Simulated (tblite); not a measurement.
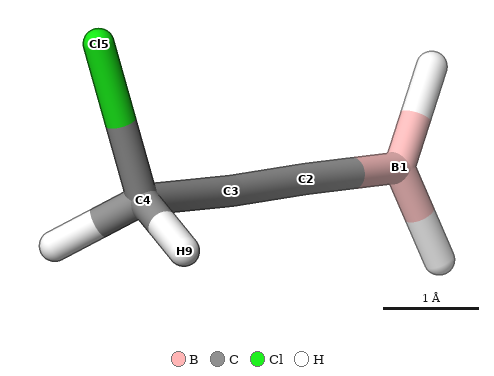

The structure as given in the input (stick view, seen at an oblique angle; atoms are numbered from 1 in the order of the input). Bond lengths as drawn: B–C 1.49 Å, B–H 1.17 Å, C–C 1.21 to 1.43 Å, C–Cl 1.81 Å and C–H 1.09 Å.

## C$_{3}$H$_{4}$BCl: polarizability calculation

System: C$_{3}$H$_{4}$BCl, SMILES BC#CCCl.
Method: GFN2-xTB, R-SCC (tblite 0.8.0).

The geometry comes from this level: GFN2-xTB.

**The program's output**
```
E = -14.17171576 Eh
polarizability tensor (bohr^3)
     46.5431     -8.8695     -5.4006
     -8.8697     69.6153     24.8945
     -5.4015     24.8959     83.0430
principal values [ 43.068  52.374 103.76 ]  isotropic 66.400
```

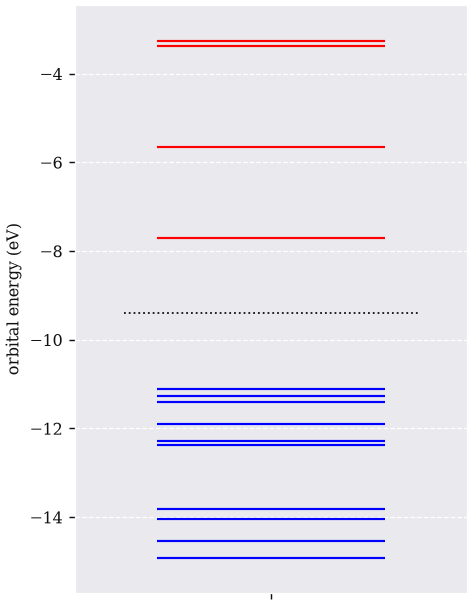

Orbital energies near the frontier; the dotted line parts filled from empty levels, and levels within 0.02 eV of each other stand side by side. Highest filled −11.11 eV, lowest empty −7.70 eV, 3.41 eV apart.

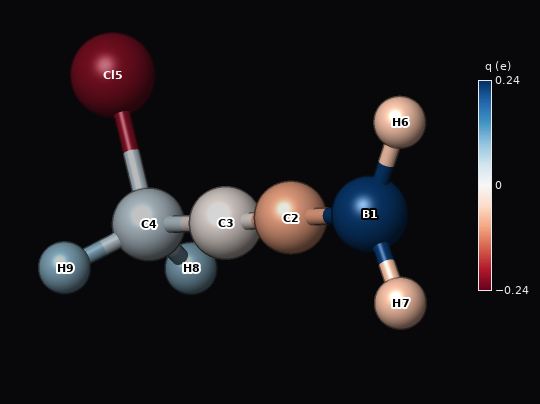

Mulliken charges, as the colour of each atom (ball-and-stick view, seen at a tilt; atoms are numbered from 1 in the order of the input). By element: B +0.23, C −0.09 to +0.04, Cl −0.21 and H −0.07 to +0.09 e.

This output came from the following input.

**The input (run.py)**
```python
import json
import numpy as np
from tblite.interface import Calculator
from tblite.library import ffi
from tblite.interface import symbols_to_numbers

symbols = list(map(str, np.loadtxt("geom.xyz", skiprows=2, usecols=0, dtype=str, ndmin=1)))
numbers = np.array(symbols_to_numbers(symbols))
positions = np.loadtxt("geom.xyz", skiprows=2, usecols=(1, 2, 3), ndmin=2) / 0.52917721

def dipole(field):
    calc = Calculator("GFN2-xTB", numbers, positions, charge=0, uhf=0)
    calc.set("verbosity", 0)
    calc.set("accuracy", 0.01)
    calc.add("electric-field", ffi.new("double[3]", list(field)))
    return calc.singlepoint()

F = 0.001  # field step, atomic units
wfn = dipole([0.0, 0.0, 0.0])
alpha = np.array([(dipole(F * v).get('dipole') - dipole(-F * v).get('dipole')) / (2 * F) for v in np.eye(3)])
print(f"E = {wfn.get('energy'):.8f} Eh")
print("polarizability tensor (bohr^3)")
for row in alpha:
    print("".join(f"{v:12.4f}" for v in row))
w = np.linalg.eigvalsh((alpha + alpha.T) / 2)
print("principal values", np.round(w, 3), " isotropic %.3f" % w.mean())
out = {k: np.asarray(wfn.get(k)).tolist() for k in ("energy", "gradient", "charges", "dipole", "orbital-energies", "orbital-occupations")}
out.update(symbols=symbols, positions=(positions * 0.529177210903).tolist(), alpha=alpha.tolist())
json.dump(out, open("results.json", "w"))
```

**File geom.xyz**
```
9

B      0.113530    -0.976020    -2.121080
C      0.055510    -0.395540    -0.747100
C      0.031330     0.057350     0.376690
C     -0.022580     0.638740     1.686070
Cl    -0.840130     2.254760     1.653800
H     -0.349910    -0.382070    -3.014820
H      0.628320    -2.013010    -2.283910
H     -0.597330     0.011430     2.369370
H      0.981260     0.804370     2.080970
```

Launched with:
```bash
python run.py
```

**Results in brief**

| quantity | value |
| --- | --- |
| outcome | converged |
| total energy | −14.171716 hartree |
| basis functions | 29 |
| largest force | 0.010 eV/Å |
| HOMO | −11.11 eV |
| LUMO | −7.70 eV |
| dipole moment | 1.66 D |
| hardware | 1 thread of Intel Xeon @ 2.50GHz (Skylake/Cascade Lake), 189 GiB of memory available, shared host |
| wall time | 1.6 s |
| peak memory | 0.067 GiB |
